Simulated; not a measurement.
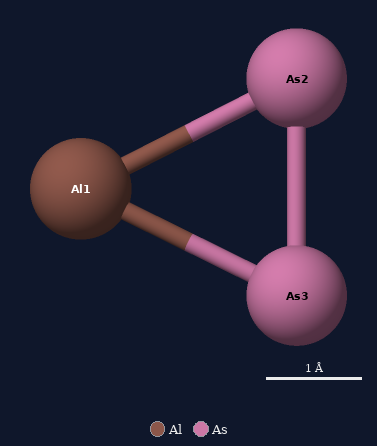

Fig. 1: The input geometry (ball-and-stick view, seen on its broad side; atoms are numbered from 1 in the order of the input). Sticks mark near contacts. Bond lengths as drawn: Al–As 2.55 Å and As–As 2.30 Å.

Run report: AlAs2 (charge −1), molecular dynamics

System: AlAs2, charge −1.
Method: RKS PBE, rpa/def2-SVP.

The geometry comes from this level: PBE-D4/def2-TZVPD.

**Input**
```yaml
crystal:
  periodic: [false, false, false]
  atoms:
    - {symbol: Al, position_ang: [1.143110, 0.376014, -0.925336]}
    - {symbol: As, position_ang: [-0.140947, -1.249900, 0.562954]}
    - {symbol: As, position_ang: [-1.002163, 0.873886, 0.362382]}
basis:
  gaussian: {orbitals: def2-SVP}
total_charge: -1
hamiltonian: {xc: {name: PBE}}
correlation: {method: rpa}
md: {timestep: 1 fs, n_steps: 15, ensemble: nvt_nose_hoover, temperature: 1000, initial_velocities: maxwell_boltzmann, seed: 8}
scf: {omitted_lower_state_checks: [starts]}
```

Hardware: 4 threads of Arm Neoverse V1, 23 GiB of memory available, shared host.

Launch command:
```bash
dft run in.yaml --threads 4 --pin off --events-out ev --progress --plain --max-ram 3916MiB
```

**What the program printed**
```
Error: forces are implemented only for Hartree–Fock and Kohn–Sham states of molecules, for MP2, coupled cluster and FCI on these and for active spaces without a correction or with SC-NEVPT2: ask for no forces
```

**Outcome**

```json
{"quantity": "outcome", "value": "refused by the program"}
```

**What went wrong**

The program refused the input: “forces are implemented only for Hartree–Fock and Kohn–Sham states of molecules, for MP2, coupled cluster and FCI on these and for active spaces without a correction or with SC-NEVPT2: ask for no forces”

Run time: the run behind this (3 atoms in its input) lasted 0.05 s of wall time on 4 threads of Arm Neoverse V1. The machine was shared with other jobs. The program was a development build.
